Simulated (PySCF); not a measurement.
Cu(PH3)(vinyl) (C2H6CuP).

Computed with PySCF, BLYP/def2-SVPD, geometry: GFN2-xTB. This is a single-reference result, which may miss multireference character in this system. No frequency check shows the geometry to be a minimum. GFN2-xTB bond lengths at metals and heavier atoms can be off by up to 0.1 Å and shapes distorted, which carries into these values.

Coordinates in Å:

```
Cu1     -0.0576   -0.1550   -0.0016
P2       2.1469    0.1541    0.0010
H3       2.7894    0.7696   -1.0572
H4       3.0322   -0.9057    0.0860
H5       2.7614    0.9120    0.9803
C6      -2.0119   -0.3858    0.0022
C7      -2.9718    0.5381    0.0005
H8      -2.4256   -1.4060    0.0043
H9      -2.7572    1.5995   -0.0022
H10     -4.0307    0.2988    0.0032
```

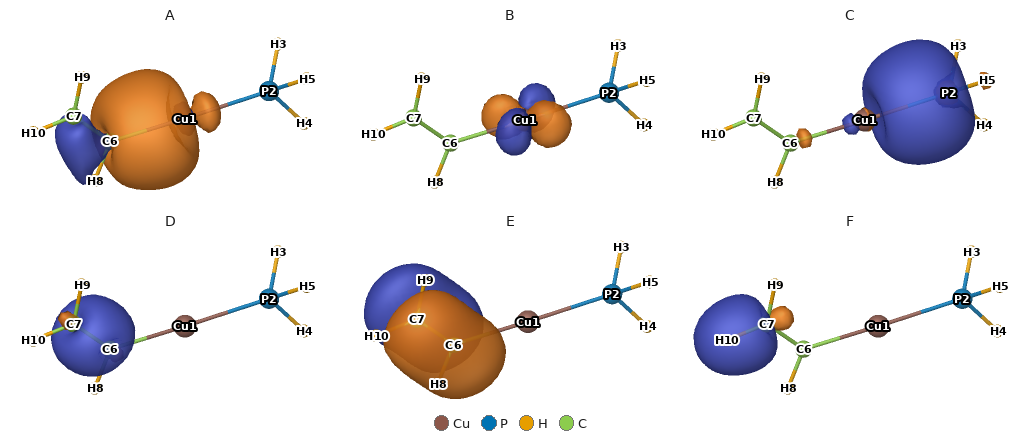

Intrinsic bond orbitals (IBO), occupied; each surface holds about 85 % of the orbital's density. Energies are diagonal elements of the Fock matrix.

### Identify each orbital.

By panel:
- A: σ bond C6–Cu1 (C6 73 %, Cu1 26 %; −7.9 eV)
- B: d orbital on Cu1 (Cu1 97 %; −6.1 eV)
- C: pair mostly on P2, directed at Cu1 (a polar σ bond or a donated lone pair) (P2 89 %, Cu1 9 %; −11.1 eV)
- D: σ bond C7–C6 (C7 50 %, C6 49 %; −14.0 eV)
- E: π bond C7–C6 (C7 52 %, C6 48 %; −5.4 eV)
- F: σ bond C7–H10 (C7 56 %, H10 43 %; −10.7 eV)

Timing: the PySCF run behind this (10 atoms in its input) took 72 s of wall time on one thread of Intel Xeon at 2.5 GHz (Skylake/Cascade Lake). The host was shared, so the time is rough.
